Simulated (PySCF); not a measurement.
Geometry relaxation of PH3O (part 1 of 2)

System: PH3O.
Method: LC-BLYP/6-31G**, RKS (PySCF 2.14.0).

The atoms were displaced at random from an optimised geometry. Figures and captions count atoms from 1; the log counts them from 0 in places.

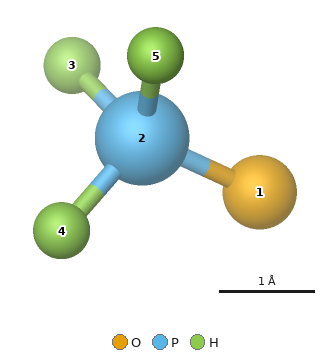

*The structure as given in the input (ball-and-stick view, seen at a tilt; atoms are numbered from 1 in the order of the input).*

Bond lengths as drawn: H–P 1.38 to 1.40 Å and O–P 1.50 Å.

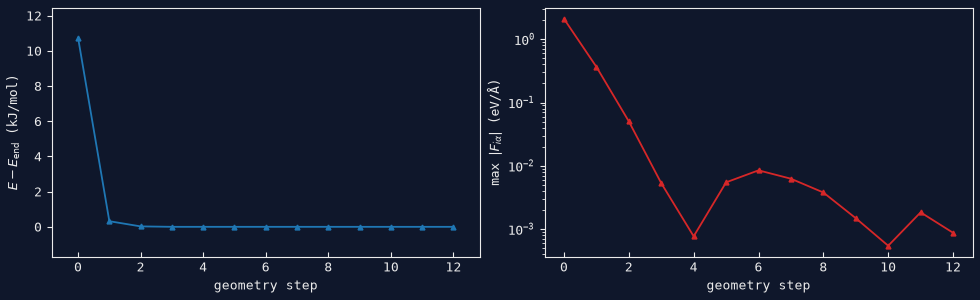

*Progress of the relaxation, step by step (steps are counted from 0).*

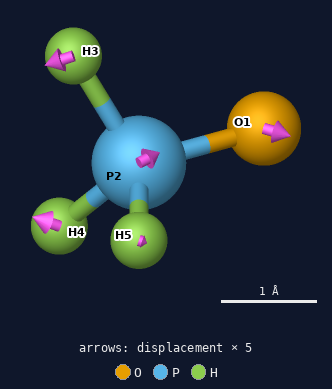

*The starting structure with the displacements as pink arrows, magnified 5 times (ball-and-stick view, seen at a tilt). The two geometries are laid on each other by the best rigid fit.*

The energy falls by 10.7 kJ/mol in 12 geometry steps. The largest force component goes from 2.1 to 0.00087 eV/Å. The largest move after the best rigid fit is that of H3, 0.065 Å. By element the largest moves are H 0.065 Å, O 0.061 Å, P 0.054 Å. Among the contacts that change: P2–H4 1.381 → 1.422 Å, P2–H5 1.387 → 1.422 Å, P2–H3 1.396 → 1.422 Å, O1–P2 1.499 → 1.488 Å. Among the angles that change: H3–P2–H4 107.1° → 100.3°, O1–P2–H3 111.9° → 117.5°, O1–P2–H4 112.8° → 117.5°. (Atoms are counted from 1 in the order of the input.)

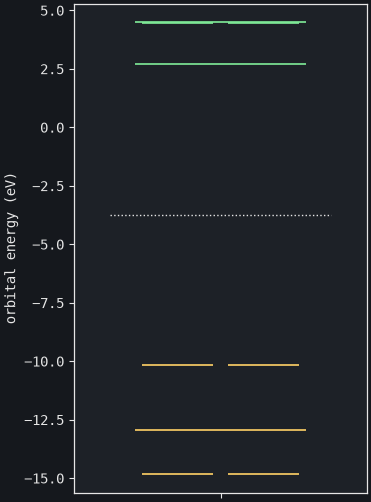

*Orbital energies near the frontier; the dotted line parts filled from empty levels, and levels within 0.02 eV of each other stand side by side.*

Highest filled −10.17 eV, lowest empty 2.70 eV, 12.87 eV apart.

The input that produced these results follows, with the program's output.

### The input (run.py)
```python
from pyscf import gto, dft
from pyscf.geomopt.geometric_solver import kernel as optimise

system = gto.Mole()
system.atom = [
    ('O', (-1.447051, -0.351048, 0.578137)),
    ('P', (-0.094929, -0.012701, 0.025318)),
    ('H', (0.732377, 0.565576, 0.990249)),
    ('H', (0.571365, -1.114798, -0.473395)),
    ('H', (-0.016640, 0.901996, -1.013745)),
]
system.charge = 0
system.verbose = 3
system.max_memory = 1860
system.basis = '6-31g**'
system.build()

mf = dft.RKS(system)
mf.xc = 'lc_blyp'
converged, mol_eq = optimise(mf, maxsteps=100, convergence_set='GAU_TIGHT')
print('converged:', converged)
print(mol_eq.tostring())

mf.reset(mol_eq)
system = mol_eq
mf.kernel()
etot = mf.e_tot
print('E = %.10f Eh' % etot)
```

Launch command:
```bash
OMP_NUM_THREADS=1 python run.py
```

### The program's output
```
#|     Arguments passed to driver run_optimizer():      |#
convergence_set           GAU_TIGHT
customengine              <pyscf.geomopt.geometric_solver.PySCFEngine object>
maxiter                   100
----------------------------------------------------------
Custom engine selected.
Bonds will be generated from interatomic distances less than 1.20 times sum of covalent radii
15 internal coordinates being used (instead of 15 Cartesians)
Internal coordinate system (atoms numbered from 1):
Distance 1-2
Distance 2-3
Distance 2-4
Distance 2-5
Angle 1-2-3
Angle 1-2-4
Angle 1-2-5
Angle 3-2-4
Angle 3-2-5
Angle 4-2-5
Translation-X 1-5
Translation-Y 1-5
Translation-Z 1-5
Rotation-A 1-5
Rotation-B 1-5
Rotation-C 1-5
<class 'geometric.internal.Distance'> : 4
<class 'geometric.internal.Angle'> : 6
<class 'geometric.internal.TranslationX'> : 1
<class 'geometric.internal.TranslationY'> : 1
<class 'geometric.internal.TranslationZ'> : 1
<class 'geometric.internal.RotationA'> : 1
<class 'geometric.internal.RotationB'> : 1
<class 'geometric.internal.RotationC'> : 1
> ===== Optimization Info: ====
> Job type: Energy minimization
> Maximum number of optimization cycles: 100
> Initial / maximum trust radius (Angstrom): 0.100 / 0.300
> Convergence Criteria:
> Will converge when all 5 criteria are reached:
>  |Delta-E| < 1.00e-06
>  RMS-Grad  < 1.00e-05
>  Max-Grad  < 1.50e-05
>  RMS-Disp  < 4.00e-05
>  Max-Disp  < 6.00e-05
> === End Optimization Info ===

Geometry optimization cycle 1
Cartesian coordinates (Angstrom)
 Atom        New coordinates             dX        dY        dZ
   O  -1.447051  -0.351048   0.578137    0.000000  0.000000 -0.000000
   P  -0.094929  -0.012701   0.025318    0.000000  0.000000  0.000000
   H   0.732377   0.565576   0.990249    0.000000 -0.000000  0.000000
   H   0.571365  -1.114798  -0.473395    0.000000  0.000000  0.000000
   H  -0.016640   0.901996  -1.013745    0.000000  0.000000  0.000000

WARN: Mole.unit (angstrom) is changed to Bohr

converged SCF energy = -417.960684085391
--------------- RKS_Scanner gradients ---------------
         x                y                z
0 O    -0.0044124709    -0.0045480515     0.0077563641
1 P     0.0408701845     0.0083440420    -0.0270587306
2 H    -0.0155452432    -0.0030832641    -0.0008975248
3 H    -0.0175181515     0.0088173759     0.0075873547
4 H    -0.0033658331    -0.0095214468     0.0125885071
----------------------------------------------
cycle 1: E = -417.960684085  dE = -417.961  norm(grad) = 0.0593895
Step    0 : Gradient = 2.656e-02/4.972e-02 (rms/max) Energy = -417.9606840854
Hessian Eigenvalues: 5.00000e-02 5.00000e-02 5.00000e-02 ... 2.30239e-01 2.33929e-01 7.68622e-01

Geometry optimization cycle 2
Cartesian coordinates (Angstrom)
 Atom        New coordinates             dX        dY        dZ
   O  -1.507130  -0.339072   0.563147   -0.060079  0.011976 -0.014990
   P  -0.135249  -0.025850   0.061220   -0.040320 -0.013149  0.035902
   H   0.788705   0.556759   0.972731    0.056328 -0.008817 -0.017518
   H   0.624588  -1.102300  -0.474315    0.053223  0.012498 -0.000920
   H  -0.027300   0.899031  -1.014947   -0.010660 -0.002965 -0.001202
converged SCF energy = -417.964656110278
--------------- RKS_Scanner gradients ---------------
         x                y                z
0 O    -0.0065838567    -0.0013352075     0.0012875243
1 P     0.0071258332    -0.0001524782     0.0010429043
2 H     0.0000004348     0.0017523083    -0.0000394266
3 H    -0.0008121483    -0.0003279620    -0.0017789546
4 H     0.0003098167     0.0000812774    -0.0005198972
----------------------------------------------
cycle 2: E = -417.96465611  dE = -0.00397202  norm(grad) = 0.0102982
Step    1 : Displace = 5.241e-02/6.297e-02 (rms/max) Trust = 1.000e-01 (=) Grad = 4.605e-03/7.203e-03 (rms/max) E (change) = -417.9646561103 (-3.972e-03) Quality = 0.968
Hessian Eigenvalues: 4.99995e-02 5.00000e-02 5.00000e-02 ... 2.31609e-01 2.40509e-01 7.63047e-01

Geometry optimization cycle 3
Cartesian coordinates (Angstrom)
 Atom        New coordinates             dX        dY        dZ
   O  -1.504192  -0.337406   0.566086    0.002939  0.001666  0.002940
   P  -0.142074  -0.022162   0.053161   -0.006825  0.003689 -0.008059
   H   0.787840   0.540810   0.969672   -0.000865 -0.015948 -0.003059
   H   0.631747  -1.099523  -0.460526    0.007159  0.002777  0.013788
   H  -0.031855   0.905893  -1.020108   -0.004555  0.006862 -0.005161
converged SCF energy = -417.964768106223
--------------- RKS_Scanner gradients ---------------
         x                y                z
0 O    -0.0009075607    -0.0005596488     0.0009788882
1 P    -0.0000501083     0.0004752996    -0.0007935587
2 H     0.0000871024    -0.0000802215     0.0001361603
3 H     0.0003345823    -0.0003152058     0.0000975886
4 H     0.0005759275     0.0004960387    -0.0004309599
----------------------------------------------
cycle 3: E = -417.964768106  dE = -0.000111996  norm(grad) = 0.00199251
Step    2 : Displace = 1.226e-02/1.595e-02 (rms/max) Trust = 1.414e-01 (+) Grad = 8.911e-04/1.447e-03 (rms/max) E (change) = -417.9647681062 (-1.120e-04) Quality = 0.896
Hessian Eigenvalues: 4.99795e-02 5.00000e-02 5.00000e-02 ... 2.33543e-01 2.39295e-01 6.89468e-01

Geometry optimization cycle 4
Cartesian coordinates (Angstrom)
 Atom        New coordinates             dX        dY        dZ
   O  -1.504278  -0.335598   0.562755   -0.000087  0.001808 -0.003331
   P  -0.140844  -0.023033   0.054927    0.001230 -0.000872  0.001765
   H   0.788687   0.541188   0.970498    0.000847  0.000377  0.000826
   H   0.631424  -1.099208  -0.461113   -0.000323  0.000315 -0.000587
   H  -0.035571   0.903425  -1.018187   -0.003716 -0.002468  0.001921
converged SCF energy = -417.964777723637
--------------- RKS_Scanner gradients ---------------
         x                y                z
0 O     0.0000940614     0.0000430750    -0.0000555976
1 P    -0.0000651666    -0.0000424573     0.0001033511
2 H    -0.0000015632    -0.0000083562    -0.0000370767
3 H     0.0000137499     0.0000117829    -0.0000060583
4 H    -0.0000005412     0.0000122872    -0.0000153721
----------------------------------------------
cycle 4: E = -417.964777724  dE = -9.61741e-06  norm(grad) = 0.000180898
Step    3 : Displace = 2.978e-03/4.386e-03 (rms/max) Trust = 2.000e-01 (+) Grad = 8.090e-05/1.293e-04 (rms/max) E (change) = -417.9647777236 (-9.617e-06) Quality = 0.983
Hessian Eigenvalues: 4.97456e-02 5.00000e-02 5.00000e-02 ... 2.32040e-01 2.39924e-01 7.00673e-01

Geometry optimization cycle 5
Cartesian coordinates (Angstrom)
 Atom        New coordinates             dX        dY        dZ
   O  -1.504670  -0.335989   0.562893   -0.000392 -0.000391  0.000138
   P  -0.141248  -0.023156   0.054952   -0.000404 -0.000123  0.000025
   H   0.788162   0.541108   0.970742   -0.000525 -0.000080  0.000244
   H   0.631012  -1.099349  -0.461064   -0.000412 -0.000140  0.000048
   H  -0.035920   0.903321  -1.018090   -0.000349 -0.000104  0.000097
converged SCF energy = -417.964777745006
--------------- RKS_Scanner gradients ---------------
         x                y                z
0 O     0.0000149361     0.0000064180    -0.0000045831
1 P     0.0000010947     0.0000036865     0.0000059275
2 H     0.0000105275     0.0000031984    -0.0000039221
3 H     0.0000044331     0.0000010794    -0.0000028281
4 H     0.0000095018     0.0000020722    -0.0000052893
----------------------------------------------
cycle 5: E = -417.964777745  dE = -2.13689e-08  norm(grad) = 2.49603e-05
Step    4 : Displace = 1.131e-04/1.330e-04 (rms/max) Trust = 2.828e-01 (+) Grad = 1.116e-05/1.689e-05 (rms/max) E (change) = -417.9647777450 (-2.137e-08) Quality = 0.503
Hessian Eigenvalues: 1.63183e-02 5.00000e-02 5.00000e-02 ... 2.37262e-01 2.70402e-01 8.07511e-01

Geometry optimization cycle 6
Cartesian coordinates (Angstrom)
 Atom        New coordinates             dX        dY        dZ
   O  -1.505938  -0.336966   0.563134   -0.001268 -0.000977  0.000241
   P  -0.142528  -0.023670   0.055182   -0.001280 -0.000513  0.000230
   H   0.786600   0.540698   0.971319   -0.001562 -0.000410  0.000577
   H   0.629940  -1.099714  -0.460822   -0.001073 -0.000365  0.000242
   H  -0.037229   0.902956  -1.017662   -0.001309 -0.000365  0.000428
converged SCF energy = -417.964777726675
--------------- RKS_Scanner gradients ---------------
         x                y                z
0 O    -0.0000720426    -0.0000257807     0.0000509053
1 P     0.0000784429     0.0000439043    -0.0001064703
2 H     0.0000210190     0.0000154406     0.0000304185
3 H    -0.0000031038    -0.0000073462     0.0000028234
4 H     0.0000160925    -0.0000094956     0.0000118014
----------------------------------------------
cycle 6: E = -417.964777727  dE = 1.83302e-08  norm(grad) = 0.000173287
Step    5 : Displace = 1.010e-04/1.151e-04 (rms/max) Trust = 2.828e-01 (=) Grad = 7.750e-05/1.393e-04 (rms/max) E (change) = -417.9647777267 (+1.833e-08) Quality = -0.279
Hessian Eigenvalues: 3.33770e-03 5.00000e-02 5.00000e-02 ... 2.37525e-01 3.11710e-01 1.12224e+00

Geometry optimization cycle 7
Cartesian coordinates (Angstrom)
 Atom        New coordinates             dX        dY        dZ
   O  -1.507924  -0.338423   0.563408   -0.001986 -0.001457  0.000274
   P  -0.144534  -0.024496   0.055643   -0.002006 -0.000826  0.000461
   H   0.784237   0.539987   0.972133   -0.002364 -0.000711  0.000815
   H   0.628336  -1.100225  -0.460403   -0.001603 -0.000511  0.000419
   H  -0.039348   0.902359  -1.016974   -0.002119 -0.000597  0.000688
converged SCF energy = -417.964777701849
--------------- RKS_Scanner gradients ---------------
         x                y                z
0 O    -0.0001206076    -0.0000450829     0.0000800960
1 P     0.0001214782     0.0000709757    -0.0001647870
2 H     0.0000276243     0.0000195165     0.0000476324
3 H    -0.0000074946    -0.0000114471     0.0000069029
4 H     0.0000192858    -0.0000168137     0.0000199520
----------------------------------------------
cycle 7: E = -417.964777702  dE = 2.48261e-08  norm(grad) = 0.00027321
Step    6 : Displace = 5.032e-05/6.078e-05 (rms/max) Trust = 5.052e-05 (-) Grad = 1.222e-04/2.167e-04 (rms/max) E (change) = -417.9647777018 (+2.483e-08) Quality = -0.180
Poor-quality step dominated by net translation/rotation detected; will project out net forces and torques past this point.
Hessian Eigenvalues: 4.27651e-04 5.00000e-02 5.00000e-02 ... 2.37301e-01 3.17711e-01 1.32399e+00
```

Run time: the PySCF run behind this (5 atoms in its input) needed 46 s of wall time on one thread of Arm Neoverse V2. The host was shared with other jobs.
